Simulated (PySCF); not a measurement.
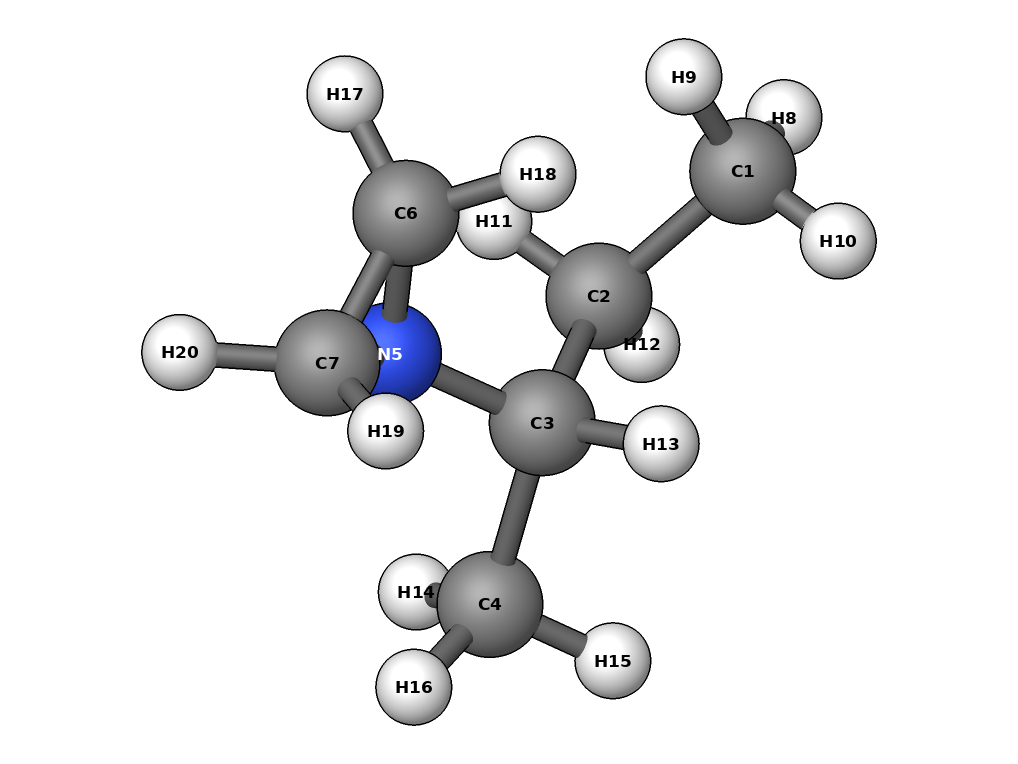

Geometry: a frame of a GFN2-xTB molecular-dynamics simulation, not a minimum. Method: GIAO PBE0/pcSseg-1 NMR shielding, non-relativistic, gas phase (PySCF 2.14.0). Principal shieldings σ11 ≤ σ22 ≤ σ33, span Ω = σ33 − σ11, skew κ = 3(σiso − σ22)/Ω.

Give the shielding tensors of the C atoms.

| atom | σ11 | σ22 | σ33 | σiso | Ω | κ |
| --- | --- | --- | --- | --- | --- | --- |
| C1 | 159.7 | 172.5 | 190.4 | 174.2 | 30.7 | 0.16 |
| C2 | 129.0 | 149.4 | 180.6 | 153.0 | 51.6 | 0.21 |
| C3 | 94.1 | 109.3 | 128.8 | 110.7 | 34.6 | 0.12 |
| C4 | 131.3 | 144.8 | 184.2 | 153.4 | 52.9 | 0.49 |
| C6 | 106.6 | 172.2 | 197.0 | 158.6 | 90.5 | −0.45 |
| C7 | 111.7 | 174.1 | 196.3 | 160.7 | 84.6 | −0.48 |

Shieldings and span in ppm.

Cost: the PBE0/pcSseg-1 NMR shielding run behind this (20 atoms in its input) needed 63 s on one thread (processor not recorded).
